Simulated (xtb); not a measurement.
**One shape, several levels: doublet C4H12AlN+**

Wanted: a comparison of 3 runs (GFN2-xTB, GFN0-xTB, GFN1-xTB) of doublet C4H12AlN+. 

The results are computed with xtb 6.7.1.

6 further runs of the same task are left out: 6 set aside as unsound or not needed.

### Step 1. The system as given

C4H12AlN+ has 18 atoms, charge +1, and is taken as a doublet. SMILES of the parent species: `[NH3+][AlH2-][CH]1CCC1`. The shape comes from GFN2-xTB, which is rough for such elements, and wasn't checked as a minimum. This is one conformer, not always the lowest. That shape belongs to the parent species and isn't relaxed for this state.

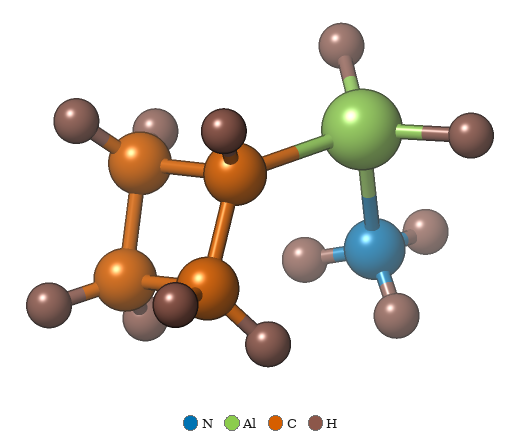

Viewed from a chosen angle; nitrogen blue, aluminium green, carbon orange, hydrogen brown.

### Step 2. Energy and gradient at GFN2-xTB (run 1)

input.xyz

```xyz
18
C4H12AlN
N      0.20524000    -2.15380000    -0.12859000
Al     1.60922000    -0.73484000    -0.63442000
C      0.69537000     0.92915000     0.07445000
C     -0.53600000     1.25876000    -0.81551000
C     -1.46066000     0.99123000     0.37754000
C     -0.24767000     0.89410000     1.30858000
H     -0.70264000    -1.82031000    -0.44484000
H      0.40095000    -3.03569000    -0.59372000
H      0.15212000    -2.32330000     0.87272000
H      1.46191000    -0.93539000    -2.18466000
H      2.84566000    -1.36344000     0.07647000
H      1.37075000     1.79475000     0.13865000
H     -0.57724000     2.28768000    -1.17055000
H     -0.67831000     0.59718000    -1.67735000
H     -2.16218000     1.79233000     0.61109000
H     -2.02754000     0.06120000     0.29630000
H     -0.14565000     1.76186000     1.96025000
H     -0.20334000    -0.00147000     1.93359000
```

Launch:

```bash
$ xtb input.xyz --json -c 1 -u 1 --grad -P 1 > input.out 2> xtb.err
```

Log:

```text
* xtb version 6.7.1
[...]
          :  # basis functions                  42          :
[...]
          :  # electrons                        35          :
[...]
          :  Hamiltonian                  GFN2-xTB          :
[...]
          :  net charge                          1          :
          :  unpaired electrons                  1          :
[...]
   *** convergence criteria satisfied after 17 iterations ***
[...]
         ::                     SUMMARY                     ::
         :::::::::::::::::::::::::::::::::::::::::::::::::::::
         :: total energy             -18.199878538086 Eh    ::
         :: gradient norm              0.059369848235 Eh/a0 ::
         :: HOMO-LUMO gap              5.552338198038 eV    ::
         ::.................................................::
         :: SCC energy               -18.439842760593 Eh    ::
         :: -> isotropic ES            0.110899208132 Eh    ::
         :: -> anisotropic ES         -0.004388303711 Eh    ::
         :: -> anisotropic XC          0.008907647865 Eh    ::
         :: -> dispersion             -0.009840988749 Eh    ::
         :: repulsion energy           0.239964222507 Eh    ::
         :: add. restraining           0.000000000000 Eh    ::
         :: total charge               1.000000000000 e     ::
         :::::::::::::::::::::::::::::::::::::::::::::::::::::
[...]
        18        1.1388           -0.5494165             -14.9504 (HOMO)
        19                         -0.3453718              -9.3980 (LUMO)
[...]
          | TOTAL ENERGY              -18.199878538086 Eh   |
          | GRADIENT NORM               0.059369848235 Eh/α |
          | HOMO-LUMO GAP               5.552338198038 eV   |
           -------------------------------------------------
[...]
```

Standard error:

```text
normal termination of xtb
```

Wall time 0.034 s (1 thread of Arm Neoverse V1, shared host).

### Step 3. Energy and forces at GFN0-xTB (run 2)

coord

```
$coord
      0.387847389818     -4.070092127219     -0.242999882366  n
      3.040985074270     -1.388646345420     -1.198880047985  al
      1.314058855281      1.755839028696      0.140690109978  c
     -1.012893202799      2.378711656634     -1.541090551894  c
     -2.760247361196      1.873153226513      0.713447201091  c
     -0.468028469286      1.689604128028      2.472857812163  c
     -1.327797164207     -3.439887361918     -0.840625769279  h
      0.757685689669     -5.736622699265     -1.121968194713  h
      0.287465138078     -4.390400705343      1.649201783483  h
      2.762609518852     -1.767630919714     -4.128409075425  h
      5.377518043803     -2.576528187360      0.144507356750  h
      2.590342085331      3.391585962172      0.262010527179  h
     -1.090825508179      4.323088660784     -2.212018915181  h
     -1.281820127595      1.128506647104     -3.169732115141  h
     -4.085928032143      3.387012824951      1.154792737498  h
     -3.831495306724      0.115651238827      0.559925850727  h
     -0.275238610052      3.329432869933      3.704335635798  h
     -0.384256910181     -0.002777897403      3.653955537315  h
$end
```

Launch:

```bash
$ xtb coord --chrg 1 -u 1 --gfn0 --grad --parallel 1 > run.log
```

Log:

```text
* xtb version 6.7.1
[...]
          :  # basis functions                  54          :
[...]
          :  # electrons                        35          :
[...]
 Zeroth order Hamiltonian       ...        0 min,  0.001 sec ( 12.180%)
[...]
         ::                     SUMMARY                     ::
         :::::::::::::::::::::::::::::::::::::::::::::::::::::
         :: total energy             -17.667019479440 Eh    ::
         :: gradient norm              0.068681348785 Eh/a0 ::
         :: HOMO-LUMO gap              5.278802193485 eV    ::
         ::.................................................::
         :: H0 energy                -19.147692477709 Eh    ::
         :: repulsion energy           0.253014018579 Eh    ::
         :: electrostat energy         1.232548937571 Eh    ::
         :: -> Gsolv                   0.000000000000 Eh    ::
         ::    -> Gsasa                0.000000000000 Eh    ::
         ::    -> Gshift               0.000000000000 Eh    ::
         :: dispersion energy         -0.004889957882 Eh    ::
         :: short-range corr.         -0.000000000000 Eh    ::
         :: add. restraining           0.000000000000 Eh    ::
         :: total charge               1.000000000000 e     ::
         :::::::::::::::::::::::::::::::::::::::::::::::::::::
[...]
        18        1.0000           -0.4210096             -11.4563 (HOMO)
        19                         -0.2270172              -6.1775 (LUMO)
[...]
          | TOTAL ENERGY              -17.667019479440 Eh   |
          | GRADIENT NORM               0.068681348785 Eh/α |
          | HOMO-LUMO GAP               5.278802193485 eV   |
           -------------------------------------------------
[...]
```

Standard error:

```text
normal termination of xtb
```

Run time: 0.026 s. Hardware: 1 thread of Arm Neoverse V1, shared host.

### Step 4. Energy and forces at GFN1-xTB (run 3)

mol.coord

```
$coord
      0.387847389818     -4.070092127219     -0.242999882366  n
      3.040985074270     -1.388646345420     -1.198880047985  al
      1.314058855281      1.755839028696      0.140690109978  c
     -1.012893202799      2.378711656634     -1.541090551894  c
     -2.760247361196      1.873153226513      0.713447201091  c
     -0.468028469286      1.689604128028      2.472857812163  c
     -1.327797164207     -3.439887361918     -0.840625769279  h
      0.757685689669     -5.736622699265     -1.121968194713  h
      0.287465138078     -4.390400705343      1.649201783483  h
      2.762609518852     -1.767630919714     -4.128409075425  h
      5.377518043803     -2.576528187360      0.144507356750  h
      2.590342085331      3.391585962172      0.262010527179  h
     -1.090825508179      4.323088660784     -2.212018915181  h
     -1.281820127595      1.128506647104     -3.169732115141  h
     -4.085928032143      3.387012824951      1.154792737498  h
     -3.831495306724      0.115651238827      0.559925850727  h
     -0.275238610052      3.329432869933      3.704335635798  h
     -0.384256910181     -0.002777897403      3.653955537315  h
$end
```

Launch:

```bash
$ xtb mol.coord -c 1 --uhf 1 --grad --gfn 1 > out.txt 2> xtb.err
```

Log:

```text
* xtb version 6.7.1
[...]
          :  # basis functions                  54          :
[...]
          :  # electrons                        35          :
[...]
          :  Hamiltonian                  GFN1-xTB          :
[...]
          :  net charge                          1          :
          :  unpaired electrons                  1          :
[...]
   *** convergence criteria satisfied after 10 iterations ***
[...]
         ::                     SUMMARY                     ::
         :::::::::::::::::::::::::::::::::::::::::::::::::::::
         :: total energy             -18.935749689415 Eh    ::
         :: gradient norm              0.071691029855 Eh/a0 ::
         :: HOMO-LUMO gap              6.854952430131 eV    ::
         ::.................................................::
         :: SCC energy               -19.155535184061 Eh    ::
         :: -> electrostatic           0.101369190421 Eh    ::
         :: repulsion energy           0.226936240660 Eh    ::
         :: dispersion energy         -0.007150746014 Eh    ::
         :: halogen bond corr.         0.000000000000 Eh    ::
         :: add. restraining           0.000000000000 Eh    ::
         :: total charge               1.000000000000 e     ::
         :::::::::::::::::::::::::::::::::::::::::::::::::::::
[...]
        18        1.0001           -0.5878441             -15.9961 (HOMO)
        19                         -0.3359292              -9.1411 (LUMO)
[...]
          | TOTAL ENERGY              -18.935749689415 Eh   |
          | GRADIENT NORM               0.071691029855 Eh/α |
          | HOMO-LUMO GAP               6.854952430131 eV   |
           -------------------------------------------------
[...]
```

Standard error:

```text
normal termination of xtb
```

It took 0.034 s on 1 thread of Arm Neoverse V1, shared host.

### Step 5. Overview of the runs

```
run     level  energy (Eh)  HOMO energy (eV)  LUMO energy (eV)  dispersion energy (kJ/mol)  wall time
  1  GFN2-xTB   -18.199879            -14.95             -9.40                      -25.84    0.034 s
  2  GFN0-xTB   -17.667019            -11.46             -6.18                      -12.84    0.026 s
  3  GFN1-xTB   -18.935750            -16.00             -9.14                      -18.77    0.034 s
```

### Step 6. What came out

| quantity | value |
| --- | --- |
| run 3: total energy | -18.93575 Eh |
| run 3: HOMO energy (partly filled) | -16.00 eV |
| run 3: LUMO energy | -9.14 eV |
| run 3: dispersion energy | -18.77 kJ/mol |
| run 3: largest force on an atom | 2.821 eV/Å |

What this shows: Force-field and semi-empirical energies have zeros of their own, so their totals don't compare. All runs together took 0.094 s, the longest 0.034 s.
